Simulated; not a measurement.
# Phonons of Ti-Re-Re-Ti stack of (100) layers

The plan: relax Ti-Re-Re-Ti stack of (100) layers, check its phonons, and, if the lattice is stable, compute its Eliashberg function and ρ(T).

Program: an electronic-structure code. Level of theory: DFT PBEsol, scalar-relativistic, plane waves, PAW; PAW set soft_1. Results are calculated unless marked as measured.

## Step 1: Set-up

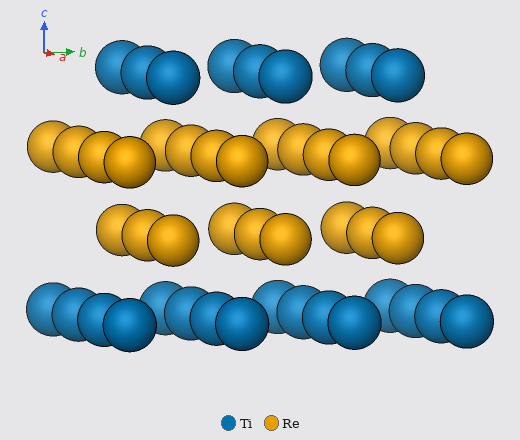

Start, viewed from the side, with the c axis up; titanium blue, rhenium orange. 3×3×1 cells are drawn. Some periodic images of atoms are drawn too.

The cell holds 4 atoms: 2 Ti and 2 Re. Its edges and angles: a = 2.750 Å, b = 2.750 Å, c = 16.833 Å, α = 90.0°, β = 90.0°, γ = 90.0°. Vacuum lies along c.

## Step 2: Rough relaxation

Large forces or a large pressure at the start call for a first relaxation with loose thresholds.

Input file input.yaml:

```yaml
crystal:
  lattice:
    - [2.74983, 0.0, 0.0]
    - [0.0, 2.74983, 0.0]
    - [0.0, 0.0, 16.83326]
  atoms:
    - { symbol: Ti, position: [0.0, 0.0, 0.32673408] }
    - { symbol: Re, position: [0.5, 0.5, 0.44224469] }
    - { symbol: Re, position: [0.0, 0.0, 0.55775531] }
    - { symbol: Ti, position: [0.5, 0.5, 0.67326592] }
  periodic: [true, true, false]
kpoints:
  mp_grid: { grid: [8, 8, 1] }
hamiltonian:
  xc: pbesol
  pseudopotentials: { kind: paw, paw: { folder: soft_1 }, xc_functional: pbe }
scf:
  occupations: { method: gaussian, width: 0.1 }
output:
  forces: true
  stress: true
  eigenvalues: true
relax:
  adjacent_minimum: "off"
  f_tol: 0.05
  max_steps: 80
  cell: { stress_2d_tol: 0.02 }
```

Run with:

```sh
dft run input.yaml --threads 4 --pin off --max-ram 12288MiB --backend cpu --events-out ev --progress --plain --runs-dir out
```

Numbers of over 12 decimals in the logs are rounded to 6 here.

The program printed:

```text
Warning: crystal.periodic: the lattice vector that does not repeat stood 0.000° off the slab's normal, 16.833 Å along it as the deck builds it. The run solves the slab on a vector along the normal, 35.467 Å long, with every atom where it was (on the deck's vector they left 11.00 Å outside them, and the widest stretch free of ions among them is 1.94 Å). A fractional position that the run reports is one of the run's ce [...]
The last accepted step is kept in <dir> (removed where the run ends without a failure and the disk answers)
crystal.periodic: the lattice vector that does not repeat stood 0.000° off the slab's normal, 16.833 Å along it as the deck builds it. The run solves the slab on a vector along the normal, 35.467 Å long, with every atom where it was (on the deck's vector they left 11.00 Å outside them, and the widest stretch free of ions among them is 1.94 Å). A fractional position that the run reports is one of the run's cell, which [...]
Engine: dft, aarch64-unknown-linux-gnu
Pseudopotentials: kind: paw
Pseudopotential: Ti, paw, valence charge 12, recommended cutoff 420 eV (normal), soft_1/Ti.paw
Pseudopotential: Re, paw, valence charge 15, recommended cutoff 420 eV (normal), soft_1/Re.paw
Functional definition: PBEsol
  exchange = pbesol_x
  correlation = pbesol_c
Crystal: 4 atoms, lattice volume = 268.182 Å³
Basis set: ecut = 420 eV, 5331 PW (Γ), exchange–correlation on 40×40×480 points (8 copies of the dense FFT grid, shifted against one another)
Bands: 33, of which v1, the nominal top of the filled ones, is band 27 counted from 1 (26 counted from 0)
Symmetry: 16 space group operations
Space group: P4/nmm (ITA 129), of the structure as read, at distance tolerance 6.4e-5 Å
k-points: 15 of 64
Non-local potential: Ti, projectors of the file, l = 0: 3, l = 1: 2, l = 2: 3, l = 3: 1
Non-local potential: Re, projectors of the file, l = 0: 3, l = 1: 2, l = 2: 2, l = 3: 1
PAW form: soft (Blöchl's): semilocal exchange-correlation on the pseudo side does not see the compensation charge
PAW frozen core: Ti, regenerated for the run's functional, and the local potential with it (the file was generated under x = pbe(κ = 0.804, μ = 0.219515), c = pbe(β = 0.066725))
PAW frozen core: Re, regenerated for the run's functional, and the local potential with it (the file was generated under x = pbe(κ = 0.804, μ = 0.219515), c = pbe(β = 0.066725))
PAW one-centre angular grid: Ti, 590 points (default); XC on 64 Gauss nodes
PAW one-centre angular grid: Re, 590 points (default); XC on 64 Gauss nodes
Initial density: superposition of atomic densities (neutral atoms: chi_scale 0, normalization atom)
Initial wavefunctions: pseudopotential atomic-orbital guess
Functional: x = pbesol(κ = 0.804, μ = 0.123457), c = pbesol(β = 0.046)
SCF iter   1: F=—  HF=-26425.765271 eV  |F-HF|=—  |Δ(HF+E_count)|=         —  Δρ=3.52e-2  dr2=2.41e1  ethr=3.10e-3  ⟨swp⟩=12.7  Hψ=3656  notcnv=0
preconditioner: auto → LDOS  [metal: Δε(μ)=0.042 eV  Ē_g=4.521 eV  σ=0.100 eV  W_gap=0.23  n_scr=22 (ndim 8)  ℏωp=10.6 eV  f_vac=0.701  D(μ)=8.35/eV (n_scr^D=54)  β→1.0]
SCF iter   2: F=—  HF=-26422.842727 eV  |F-HF|=—  |Δ(HF+E_count)|=    2.92e0  Δρ=2.86e-2  dr2=3.93e0  ethr=3.10e-3  ⟨swp⟩=5.2  Hψ=1525  notcnv=0  defer=8
SCF iter   3: F=—  HF=-26422.724675 eV  |F-HF|=—  |Δ(HF+E_count)|=   1.18e-1  Δρ=7.07e-3  dr2=3.95e-1  ethr=3.10e-3  ⟨swp⟩=4.8  Hψ=1470  notcnv=0  defer=8
SCF iter   4: F=—  HF=-26422.653790 eV  |F-HF|=—  |Δ(HF+E_count)|=   7.09e-2  Δρ=2.32e-3  dr2=2.28e-2  ethr=7.32e-4  ⟨swp⟩=3.6  Hψ=1107  notcnv=0  defer=8
SCF iter   5: F=—  HF=-26422.655293 eV  |F-HF|=—  |Δ(HF+E_count)|=   1.50e-3  Δρ=9.03e-4  dr2=2.66e-3  ethr=4.23e-5  ⟨swp⟩=3.5  Hψ=1012  notcnv=0  defer=8
SCF iter   6: F=—  HF=-26422.655725 eV  |F-HF|=—  |Δ(HF+E_count)|=   4.31e-4  Δρ=2.95e-4  dr2=4.37e-4  ethr=4.93e-6  ⟨swp⟩=3.8  Hψ=998  notcnv=0  defer=8
SCF iter   7: F=—  HF=-26422.655716 eV  |F-HF|=—  |Δ(HF+E_count)|=   9.03e-6  Δρ=1.07e-4  dr2=5.03e-5  ethr=8.09e-7  ⟨swp⟩=3.9  Hψ=1080  notcnv=0  defer=8
SCF iter   8: F=—  HF=-26422.655590 eV  |F-HF|=—  |Δ(HF+E_count)|=   1.26e-4  Δρ=4.22e-5  dr2=6.28e-6  ethr=9.31e-8  ⟨swp⟩=3.5  Hψ=992  notcnv=0  defer=8
SCF iter   9: F=—  HF=-26422.655593 eV  |F-HF|=—  |Δ(HF+E_count)|=   3.19e-6  Δρ=1.30e-5  dr2=3.60e-7  ethr=1.16e-8  ⟨swp⟩=3.7  Hψ=996  notcnv=0  defer=8
SCF iter  10: F=—  HF=-26422.655593 eV  |F-HF|=—  |Δ(HF+E_count)|=   2.93e-7  Δρ=5.16e-6  dr2=1.08e-7  ethr=1.85e-10  ⟨swp⟩=17.8  Hψ=3745  notcnv=0
SCF iter  11: F=-26422.655594 eV  HF=-26422.655594 eV  |F-HF|=5.01e-8  |Δ(HF+E_count)|=   2.57e-7  Δρ=1.41e-6  dr2=5.22e-9  ethr=1.85e-10  ⟨swp⟩=5.5  Hψ=1672  notcnv=0
SCF 1 converged in 11 iterations: F = -26422.655594 eV  dr2 = 5.22e-9
  greatest PAW one-centre occupation: 0.999 electrons in one spin orbital (limit 2), on the Re atom at site 2 (counted from 0), in its partial waves of l = 0
relax step   1: F+E_penalty+E_count = -26422.65559377 eV  Δ(F+E_penalty+E_count) = +0.000e0 eV  max|allowed force component| = 9.695e-1 eV/Å  Δτ_max = 0.0000 Å  P = -1.613 N/m  Ω = 268.182 Å³  fix = [c, alpha, beta]  reactions: c +0.000 N/m  (11 SCF iters, dr2 threshold 1.00e-7 eV, accepted)
Crystal: 4 atoms, lattice volume = 269.674 Å³
Basis set: ecut = 420 eV, 5371 PW (Γ), exchange–correlation on 40×40×480 points (8 copies of the dense FFT grid, shifted against one another)
Initial density: handed on by an earlier stage of this run
Initial wavefunctions: those handed on with the density
SCF iter   1: F=—  HF=-26423.028188 eV  |F-HF|=—  |Δ(HF+E_count)|=         —  Δρ=2.12e-2  dr2=8.47e0  ethr=3.10e-3  ⟨swp⟩=17.9  Hψ=3178  notcnv=0
preconditioner: auto → LDOS  [metal: Δε(μ)=0.036 eV  Ē_g=4.441 eV  σ=0.100 eV  W_gap=0.20  n_scr=22 (ndim 8)  ℏωp=10.6 eV  f_vac=0.722  D(μ)=7.60/eV (n_scr^D=24)  β→1.0]
SCF iter   2: F=—  HF=-26422.579647 eV  |F-HF|=—  |Δ(HF+E_count)|=   4.49e-1  Δρ=6.71e-3  dr2=2.16e-1  ethr=3.10e-3  ⟨swp⟩=3.7  Hψ=957  notcnv=0  defer=10
SCF iter   3: F=—  HF=-26422.580035 eV  |F-HF|=—  |Δ(HF+E_count)|=   3.88e-4  Δρ=3.71e-3  dr2=1.28e-1  ethr=4.00e-4  ⟨swp⟩=3.9  Hψ=1228  notcnv=0  defer=11
SCF iter   4: F=—  HF=-26422.566604 eV  |F-HF|=—  |Δ(HF+E_count)|=   1.34e-2  Δρ=1.03e-3  dr2=6.73e-3  ethr=2.36e-4  ⟨swp⟩=3.1  Hψ=819  notcnv=0  defer=11
SCF iter   5: F=—  HF=-26422.566769 eV  |F-HF|=—  |Δ(HF+E_count)|=   1.65e-4  Δρ=4.37e-4  dr2=1.16e-3  ethr=1.25e-5  ⟨swp⟩=3.7  Hψ=990  notcnv=0  defer=11
SCF iter   6: F=—  HF=-26422.566901 eV  |F-HF|=—  |Δ(HF+E_count)|=   1.33e-4  Δρ=2.62e-4  dr2=4.04e-4  ethr=2.15e-6  ⟨swp⟩=4.1  Hψ=1100  notcnv=0  defer=11
[...]
SCF iter  11: F=—  HF=-26422.765296 eV  |F-HF|=—  |Δ(HF+E_count)|=   6.77e-9  Δρ=3.13e-7  dr2=3.37e-10  ethr=5.20e-12  ⟨swp⟩=3.9  Hψ=1017  notcnv=0  defer=9
SCF iter  12: F=—  HF=-26422.765296 eV  |F-HF|=—  |Δ(HF+E_count)|=   1.78e-9  Δρ=6.25e-8  dr2=1.90e-11  ethr=1.00e-12  ⟨swp⟩=3.9  Hψ=990  notcnv=0  defer=9
SCF iter  13: F=-26422.765296 eV  HF=-26422.765296 eV  |F-HF|=1.31e-10  |Δ(HF+E_count)|=  2.73e-10  Δρ=1.55e-8  dr2=8.12e-13  ethr=1.00e-12  ⟨swp⟩=19.8  Hψ=3785  notcnv=0
the search or the solves at the SCF's close seem to have found levels that the self-consistency loop had missed (the run counts 2). By its estimate they hold under 1e-12 electrons; where the run keeps them, the occupations were computed again with them
SCF 3 converged in 13 iterations: F = -26422.765296 eV  dr2 = 8.12e-13
relax step   3: F+E_penalty+E_count = -26422.76529552 eV  Δ(F+E_penalty+E_count) = -1.097e-1 eV  max|allowed force component| = 1.604e-1 eV/Å  Δτ_max = 0.0950 Å  P = +0.978 N/m  Ω = 272.260 Å³  energy of the carried Pulay correction = -3.309e-4 eV  fix = [c, alpha, beta]  reactions: c +0.000 N/m  (13 SCF iters, accepted)
[...]
relax step   4: F+E_penalty+E_count = -26422.79152347 eV  Δ(F+E_penalty+E_count) = -2.623e-2 eV  max|allowed force component| = 1.640e-1 eV/Å  Δτ_max = 0.0822 Å  P = +1.544 N/m  Ω = 278.923 Å³  energy of the carried Pulay correction = -8.608e-4 eV  fix = [c, alpha, beta]  reactions: c +0.000 N/m  (10 SCF iters, dr2 threshold 4.00e-7 eV, accepted)
[...]
relax step   5: F+E_penalty+E_count = -26422.83743745 eV  Δ(F+E_penalty+E_count) = -4.591e-2 eV  max|allowed force component| = 8.920e-2 eV/Å  Δτ_max = 0.1291 Å  P = +0.758 N/m  Ω = 291.456 Å³  energy of the carried Pulay correction = -1.824e-3 eV  fix = [c, alpha, beta]  reactions: c +0.000 N/m  (11 SCF iters, dr2 threshold 4.00e-7 eV, accepted)
[...]
relax step   6: F+E_penalty+E_count = -26422.83773968 eV  Δ(F+E_penalty+E_count) = -3.022e-4 eV  max|allowed force component| = 7.101e-2 eV/Å  Δτ_max = 0.0112 Å  P = -0.540 N/m  Ω = 292.615 Å³  energy of the carried Pulay correction = -1.910e-3 eV  fix = [c, alpha, beta]  reactions: c +0.000 N/m  (6 SCF iters, dr2 threshold 4.00e-7 eV, accepted)
[...]
relax step   7: F+E_penalty+E_count = -26422.83840988 eV  Δ(F+E_penalty+E_count) = -6.702e-4 eV  max|allowed force component| = 1.442e-3 eV/Å  Δτ_max = 0.0051 Å  P = -0.006 N/m  Ω = 292.143 Å³  energy of the carried Pulay correction = -1.875e-3 eV  fix = [c, alpha, beta]  reactions: c +0.000 N/m  (5 SCF iters, dr2 threshold 3.15e-7 eV, accepted)
Initial wavefunctions: pseudopotential atomic-orbital guess (no wavefunctions were taken with the density)
iter 1 solved again at ethr=3.58e-7 eV; its pass at ethr=3.10e-3 eV (dr2=1.93e-4 eV) is discarded
SCF iter   1: F=—  HF=-26422.839676 eV  |F-HF|=—  |Δ(HF+E_count)|=         —  Δρ=1.11e-4  dr2=3.56e-6  ethr=3.58e-7  ⟨swp⟩=7.0  Hψ=5749  notcnv=0
preconditioner: auto → LDOS  [metal: Δε(μ)=0.035 eV  Ē_g=3.912 eV  σ=0.100 eV  W_gap=0.20  n_scr=22 (ndim 8)  ℏωp=10.2 eV  f_vac=0.721  D(μ)=6.57/eV (n_scr^D=22)  β→1.0]
SCF iter   2: F=—  HF=-26422.840556 eV  |F-HF|=—  |Δ(HF+E_count)|=   8.80e-4  Δρ=1.47e-5  dr2=5.32e-7  ethr=6.59e-9  ⟨swp⟩=4.7  Hψ=1231  notcnv=0
SCF iter   3: F=—  HF=-26422.840555 eV  |F-HF|=—  |Δ(HF+E_count)|=   1.02e-6  Δρ=5.62e-6  dr2=1.52e-7  ethr=9.84e-10  ⟨swp⟩=3.9  Hψ=1249  notcnv=0
SCF iter   4: F=—  HF=-26422.840555 eV  |F-HF|=—  |Δ(HF+E_count)|=   7.90e-7  Δρ=2.42e-6  dr2=2.91e-8  ethr=2.81e-10  ⟨swp⟩=3.8  Hψ=1138  notcnv=0
SCF iter   5: F=—  HF=-26422.840556 eV  |F-HF|=—  |Δ(HF+E_count)|=   2.08e-7  Δρ=1.44e-6  dr2=6.83e-9  ethr=5.38e-11  ⟨swp⟩=3.3  Hψ=1010  notcnv=0
SCF iter   6: F=—  HF=-26422.840556 eV  |F-HF|=—  |Δ(HF+E_count)|=   9.91e-8  Δρ=4.02e-7  dr2=5.42e-10  ethr=1.26e-11  ⟨swp⟩=3.5  Hψ=1015  notcnv=0
SCF iter   7: F=—  HF=-26422.840556 eV  |F-HF|=—  |Δ(HF+E_count)|=   2.06e-9  Δρ=2.04e-7  dr2=1.38e-10  ethr=1.00e-12  ⟨swp⟩=3.7  Hψ=1137  notcnv=0
SCF iter   8: F=—  HF=-26422.840556 eV  |F-HF|=—  |Δ(HF+E_count)|=  5.42e-10  Δρ=5.70e-8  dr2=1.30e-11  ethr=1.00e-12  ⟨swp⟩=2.2  Hψ=639  notcnv=0
SCF iter   9: F=—  HF=-26422.840556 eV  |F-HF|=—  |Δ(HF+E_count)|=  1.42e-10  Δρ=2.84e-8  dr2=4.84e-12  ethr=1.00e-12  ⟨swp⟩=16.1  Hψ=3643  notcnv=0
SCF iter  10: F=-26422.840556 eV  HF=-26422.840556 eV  |F-HF|=2.29e-10  |Δ(HF+E_count)|=  2.15e-10  Δρ=1.28e-8  dr2=5.35e-13  ethr=1.00e-12  ⟨swp⟩=8.6  Hψ=2413  notcnv=0
SCF 8 converged in 10 iterations: F = -26422.840556 eV  dr2 = 5.35e-13
relax step   8: F+E_penalty+E_count = -26422.84055573 eV  Δ(F+E_penalty+E_count) = -2.146e-3 eV  max|allowed force component| = 1.927e-3 eV/Å  Δτ_max = 0.0000 Å  P = +0.004 N/m  Ω = 292.143 Å³  fix = [c, alpha, beta]  reactions: c +0.000 N/m  stress off target by 3.80e-3 N/m on what of the cell is left free  SCF on the basis re-selected at this cell (its energy is not comparable with the rows above)  (10 SCF iters)
basis re-selected at this cell: Δ(F+E_penalty+E_count) = -2.146e-3 eV, ΔP = +0.009 N/m vs the last step (what re-selecting the basis moved, of the pressure what is left beyond the Pulay correction that the steps carried, after the strain that the cell walked since its last selection, with what the two solves' SCF thresholds leave and, on support functions, any second-order correction that the steps lacked; it is no m [...]
SCF converged after 10 iterations
Free energy (F): -26422.840556 eV
Harris-Foulkes:  -26422.840556 eV  (|F-HF|=2.29e-10)
Internal energy: -26422.807701 eV  (E = F + TS)
E sigma→0 (E₀):  -26422.824129 eV
Entropy (-TS):   -0.032854 eV (-8.214 meV/atom)
Fermi energy:    -4.556144 eV
--- Per-component energies (eV) ---
  E_band       = -1757.461406
  E_kinetic    = 1610.026156
  E_local      = -217097.624082  (includes V_loc(G=0)·N_el)
  E_nonlocal   = 290.627817
  E_hartree    = 107482.070959
  E_xc         = -937.880766
  E_vxc        = -868.479632  (∫ρ·V_xc dr)
  E_paw        = -19187.560759  (= ΣΔE_a)
  E_vpaw       = -656.153535  (= ΣTr[D̂ρ^β])
  E_aug_tail   = -0.000042  (compensation charges beyond the density's cutoff)
  E_ewald      = 101416.787593
  E_core_change = 0.745422  (= ΣΔE_core)
  E_smearing   = -0.032854  (= −TS)
  E_closure    = -0.000000  (closes the sum)
  Σ components = -26422.840556   (vs F -26422.840556, Δ=0.00e0)
--- Forces (eV/Å), atoms counted from 1 ---
  atom   1  Ti     0.00000000     0.00000000    -0.00004956
  atom   2  Re    -0.00000000     0.00000000     0.00192688
  atom   3  Re    -0.00000000     0.00000000    -0.00192688
  atom   4  Ti     0.00000000     0.00000000     0.00004956
  max |Σ_I F_I| component: 5.38e-25 eV/Å
--- 2D stress c σ (N/m, compression-positive) ---
        0.003802      -0.000000       0.000000
       -0.000000       0.003802       0.000000
        0.000000       0.000000       0.000000
  P = ½ c Tr σ = 0.0038 N/m
--- Band table (eV; the first three rows and the last of 15) ---
  k-point 0: bands = [... 23 lower, -6.1967, -5.3771, -4.8911, -4.6541, -4.6242, -4.2440, -4.1296, -4.1296, ... 2 higher]
  k-point 1: bands = [... 23 lower, -6.2056, -5.1638, -5.0228, -4.9824, -4.6586, -4.5417, -3.9052, -3.5194, ... 2 higher]
  k-point 2: bands = [... 23 lower, -6.3335, -6.1022, -5.0318, -4.9267, -4.7358, -4.3672, -4.0497, -4.0067, ... 2 higher]
  k-point 14: bands = [... 23 lower, -6.8848, -4.8084, -4.8084, -2.5369, -2.5369, -2.4202, -2.4202, -1.6041, ... 2 higher]
--- Relaxed structure (7 steps of the walk, 6 accepted, 1 SCFs on fresh bases) ---
  F+E_penalty+E_count = -26422.84055573 eV   max|allowed force component| = 1.927e-3 eV/Å   (the final SCF, on the basis selected at the relaxed cell)
  cell:  # Å, volume = 292.1425 Å³
    - [2.870041, 0, 0.0]
    - [0, 2.870041, 0.0]
    - [0.0, 0.0, 35.466521]
  atoms:
    - { symbol: Ti, position: [0, 0, 0.163538] }
    - { symbol: Re, position: [0.500000, 0.500000, 0.213529] }
    - { symbol: Re, position: [0, 0, 0.261095] }
    - { symbol: Ti, position: [0.500000, 0.500000, 0.311086] }
```

Elapsed: 28 s, on 4 threads of Arm Neoverse V1, shared host; peak memory 0.7 GiB; 1.8 min of CPU time.

The steps of the relaxation:

| step | energy less that of the first step (eV) | largest force component (eV/Å) | volume (Å³) |
| --- | --- | --- | --- |
| 1 | 0.0000 | 0.9695 | 268.18 |
| 2 | 0.0889 | 2.1287 | 269.67 |
| 3 | -0.1097 | 0.1604 | 272.26 |
| 4 | -0.1359 | 0.1640 | 278.92 |
| 5 | -0.1818 | 0.0892 | 291.46 |
| 6 | -0.1821 | 0.0710 | 292.61 |
| 7 | -0.1828 | 0.0014 | 292.14 |
| 8* | -0.1850 | 0.0019 | 292.14 |

Relaxation steps marked * repeat the geometry before them on a plane-wave basis chosen anew for their cell, so energy and pressure can jump there. Relaxation step 2 was tried and not accepted.

Forces are held to the 16 operations that the run works with; a distortion that breaks them can't arise in this run.

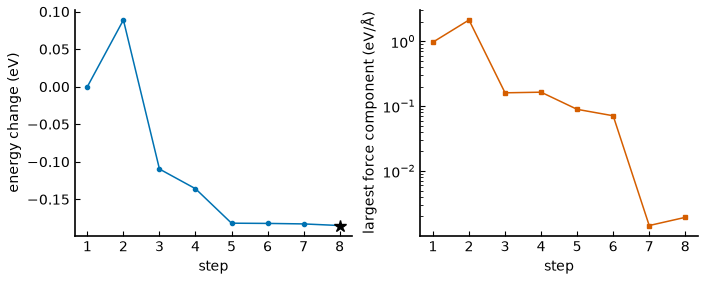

Energy and largest force along the relaxation. Stars mark steps on a basis chosen anew.

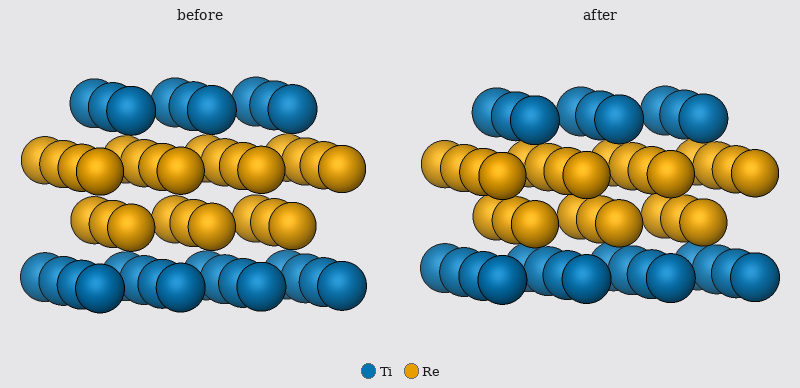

Before and after, at one scale.

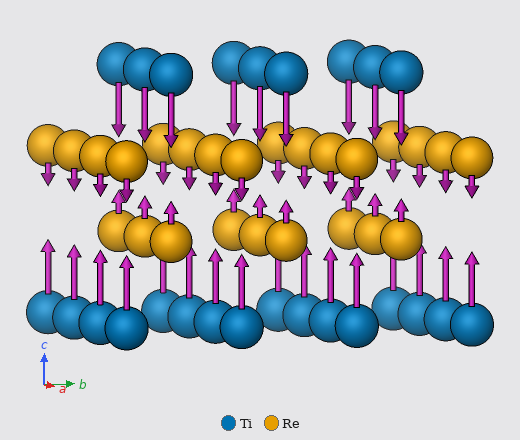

Displacements in the relaxation, exaggerated, measured against the changing cell; the longest in the cell stands for 0.30 Å. 3×3×1 cells are drawn. Some periodic images of atoms are drawn too.

| cell as run | before | after | change |
| --- | --- | --- | --- |
| a (Å) | 2.750 | 2.870 | +4.4 % |
| b (Å) | 2.750 | 2.870 | +4.4 % |

The atoms that moved most (Å, along periodic axes as changes of fractional coordinates times the final cell, across vacuum about the mean position):

| atom | dx | dy | dz | length |
| --- | --- | --- | --- | --- |
| Ti1 | 0.000 | 0.000 | 0.300 | 0.300 |
| Ti4 | 0.000 | 0.000 | -0.300 | 0.300 |
| Re3 | 0.000 | 0.000 | -0.129 | 0.129 |
| Re2 | 0.000 | 0.000 | 0.129 | 0.129 |

The relaxed structure:

```xyz
4
Lattice="2.8700 0.0000 0.0000 0.0000 2.8700 0.0000 0.0000 0.0000 35.4665" Properties=species:S:1:pos:R:3
Ti    0.0000    0.0000    5.8001
Re    1.4350    1.4350    7.5731
Re    0.0000    0.0000    9.2601
Ti    1.4350    1.4350   11.0331
```

Numbers from this step:

```yaml
metallic_on_mesh: yes
gap_on_the_k_mesh: 0 eV
```

The relaxation ends with a largest force component of 0.0019 eV/Å.

(Part 1 of 3 ends here.)

[Logs are printed without paths, hosts, clocks, repeated set-up lines and the standing remarks that a program may print on its own settings, such as how far it seeks lower states.]

[Hosts, paths, dates, database ids (printed as entryN), source tags and the programs' standing remarks are cut or masked in the printed files.]
